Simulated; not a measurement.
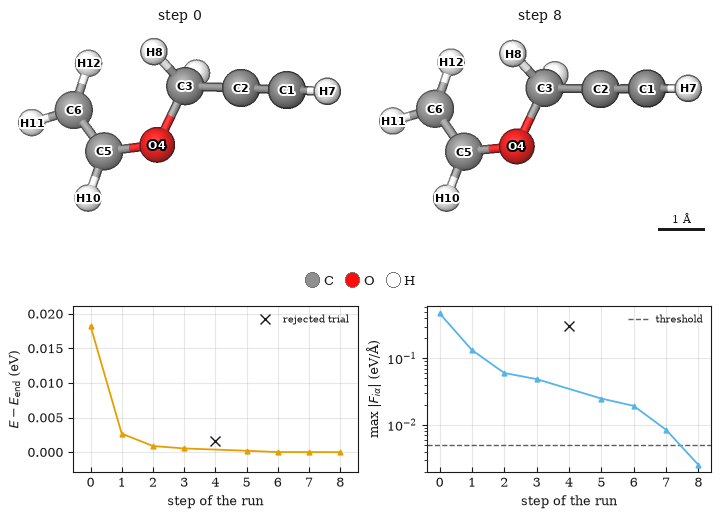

First and last geometry of a relaxation of C5H6O, with the history of the run. A ball-and-stick model, seen at a tilt.

The start comes from GFN2-xTB.

Method: RKS PBE0-D4/def2-TZVP. Settings: force threshold 0.005 eV/Å; at most 150 steps.

**What do the curves and the structures tell?**

It converged. Over 7 accepted moves (8 points after the start) the energy falls by 0.018 eV. Largest force component: 0.47 eV/Å at the start, 0.0025 eV/Å at the end. The line search rejected the trial step at point 4 of the run, counted from 0. The largest move after the best rigid fit is that of an H atom, 0.068 Å. By element the largest moves are H 0.068 Å, C 0.041 Å, O 0.037 Å. Near-neighbour distances that change, for instance: C–H 1.049 → 1.064 Å, C–H 1.073 → 1.081 Å, C–C 1.324 → 1.329 Å, C–O 1.418 → 1.413 Å.

Run time: the PBE0-D4/def2-TZVP relaxation behind this (12 atoms in its input) took 31 s on 4 threads (processor not recorded). The program was a development build.
